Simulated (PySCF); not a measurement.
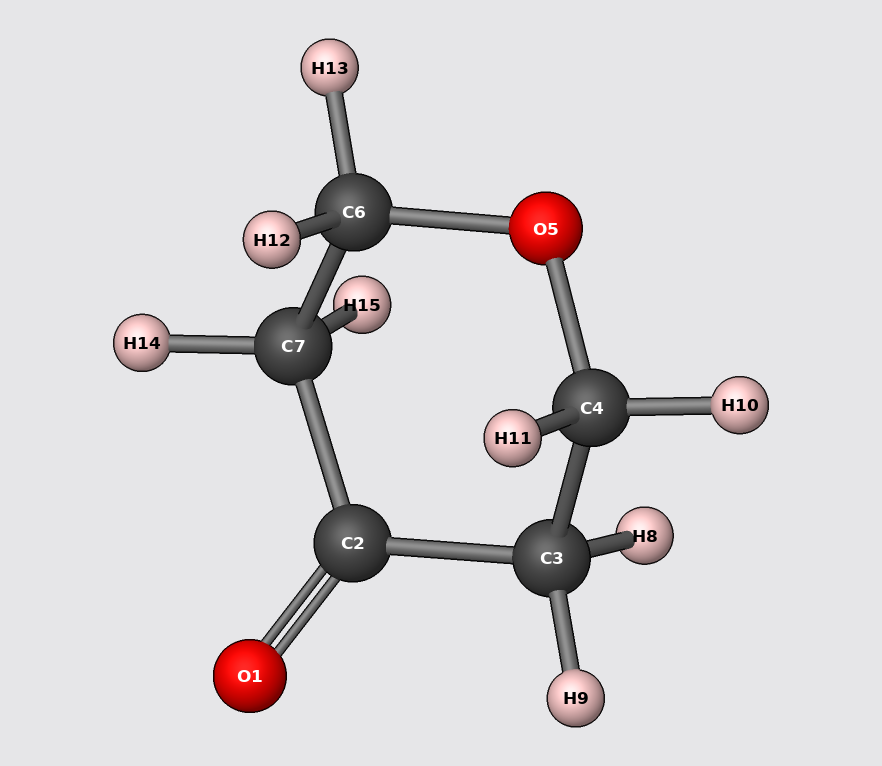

The questions are on isotropic NMR shieldings of the C atoms. The geometry was computed by an optimisation with PBE0-D3(BJ)/def2-TZVP. No frequency run is at hand to confirm it as a minimum. Properties computed with GIAO ωB97X-D/pcSseg-2 NMR shielding, non-relativistic, IEF-PCM chloroform (PySCF 2.14.0).

Question: Which C atom is the most shielded (lowest chemical shift)?

Answer: C3, C7 (138.4 to 138.5 ppm).

Question: Which C atom is the least shielded (highest chemical shift)?

Answer: C2 (−40.4 ppm).

Question: How wide is the range of C shifts?

Answer: 178.9 ppm.

List the isotropic NMR shieldings of the C atoms.

| atom | σ (ppm) |
| --- | --- |
| C2 | −40.4 |
| C3 | 138.4 |
| C4 | 113.5 |
| C6 | 113.5 |
| C7 | 138.5 |

Time and hardware: the wB97X-D/pcSseg-2 NMR shielding run behind this (15 atoms in its input) took 82 s of wall time on one thread of Intel Xeon Platinum 8375C, with a peak memory of 1.8 GiB. The host was shared with other jobs, which can slow a run.
